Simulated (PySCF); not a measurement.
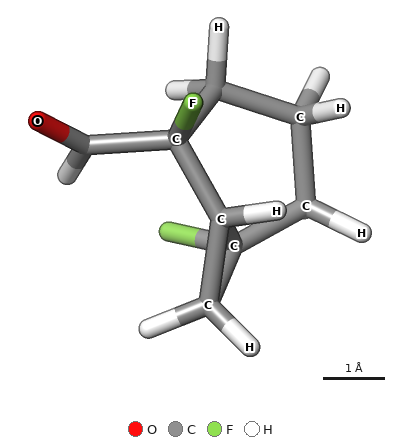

*The structure (stick view, seen at a tilt).*

Bond lengths as drawn: C–C 1.50 to 1.57 Å, C–F 1.39 Å, C–H 1.08 to 1.10 Å and C–O 1.19 Å.

## Run report: C8H10F2O, single-point calculation

- system: C8H10F2O, SMILES O=C[C@]1(F)CCC[C@@]2(F)C[C@@H]21
- method: B3LYP/def2-SVP single-point energy, IEF-PCM dichloromethane (PySCF 2.14.0)

The geometry comes from this level: GFN2-xTB.

## Input
```
{"job": {"xc": "B3LYP", "basis": "def2-SVP", "solvent": "dichloromethane", "kind": "sp"}, "charge": 0, "multiplicity": 1}
O      3.076137     0.930430     1.463926
C      2.011168     0.423504     1.275211
C      1.077108     0.770052     0.132528
F      1.675694     1.749206    -0.645304
C     -0.298620     1.314682     0.643292
C     -1.516443     0.950339    -0.242153
C     -1.750232    -0.580538    -0.460687
C     -0.418821    -1.208842    -0.163701
F     -0.324861    -1.387471     1.214435
C      0.746011    -1.885552    -0.819781
C      0.699410    -0.385200    -0.768109
H      1.607257    -0.365130     1.934247
H     -0.464191     0.944739     1.655619
H     -0.219574     2.401325     0.689063
H     -1.388366     1.431914    -1.212632
H     -2.399200     1.386333     0.224955
H     -2.076812    -0.775305    -1.480342
H     -2.502379    -0.963631     0.229220
H      1.366003    -2.443377    -0.133327
H      0.661399    -2.323229    -1.801940
H      0.430393     0.032694    -1.734989
```

The first line tells a small driver script what to run in PySCF; the rest is the geometry in Å.

Launch command:
```bash
OMP_NUM_THREADS=1 python <driver script> task.json out
```

## Log
```
coarse grid: 18152 points
cycle   1  E = -584.9456554832  dE =  1.694e+00  |g| = 1.046e+00  |ddm| = 5.435e+00
cycle   2  E = -584.3915161597  dE =  5.541e-01  |g| = 2.004e+00  |ddm| = 3.314e+00
cycle   3  E = -585.1405250466  dE = -7.490e-01  |g| = 2.342e-01  |ddm| = 2.455e+00
cycle   4  E = -585.1512354204  dE = -1.071e-02  |g| = 8.872e-02  |ddm| = 3.276e-01
cycle   5  E = -585.1526137231  dE = -1.378e-03  |g| = 2.236e-02  |ddm| = 9.677e-02
cycle   6  E = -585.1527143212  dE = -1.006e-04  |g| = 6.621e-03  |ddm| = 3.012e-02
cycle   7  E = -585.1527227354  dE = -8.414e-06  |g| = 1.690e-03  |ddm| = 8.287e-03
final grid: 177800 points
cycle   8  E = -585.2607422633  dE = -7.545e-05  |g| = 8.975e-03  |ddm| = 1.004e-01
cycle   9  E = -585.2607132988  dE =  2.896e-05  |g| = 1.514e-02  |ddm| = 2.750e-02
cycle  10  E = -585.2607595314  dE = -4.623e-05  |g| = 1.997e-03  |ddm| = 1.749e-02
cycle  11  E = -585.2607603300  dE = -7.985e-07  |g| = 4.236e-04  |ddm| = 2.101e-03
cycle  12  E = -585.2607603587  dE = -2.878e-08  |g| = 1.713e-04  |ddm| = 5.985e-04
cycle  13  E = -585.2607603640  dE = -5.276e-09  |g| = 3.466e-05  |ddm| = 1.741e-04
cycle  14  E = -585.2607603643  dE = -2.376e-10  |g| = 7.908e-06  |ddm| = 6.354e-05
```

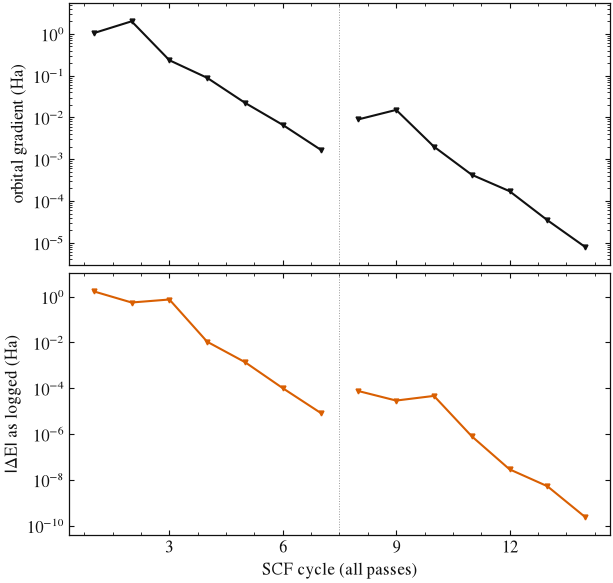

*Convergence of the self-consistent field: orbital gradient and size of the energy change against the SCF cycle. The dotted line marks the change from a coarse to the final integration grid.*

The first 7 cycles use a coarse grid, the final grid takes over at cycle 8, and the field converges after 14 cycles in all.

```
converged SCF energy = -585.2607603643
```

## Summary

```json
{"quantity": "outcome", "value": "converged"}
{"quantity": "total energy", "value": "−585.260760 hartree"}
{"quantity": "HOMO", "value": "−6.89 eV"}
{"quantity": "LUMO", "value": "−0.97 eV"}
{"quantity": "dipole moment", "value": "5.19 D"}
{"quantity": "hardware", "value": "1 CPU thread, shared host"}
{"quantity": "wall time", "value": "22 s"}
{"quantity": "peak memory", "value": "0.89 GiB"}
```

Hardware used: one thread of Arm Neoverse V2. The machine was shared with other jobs.
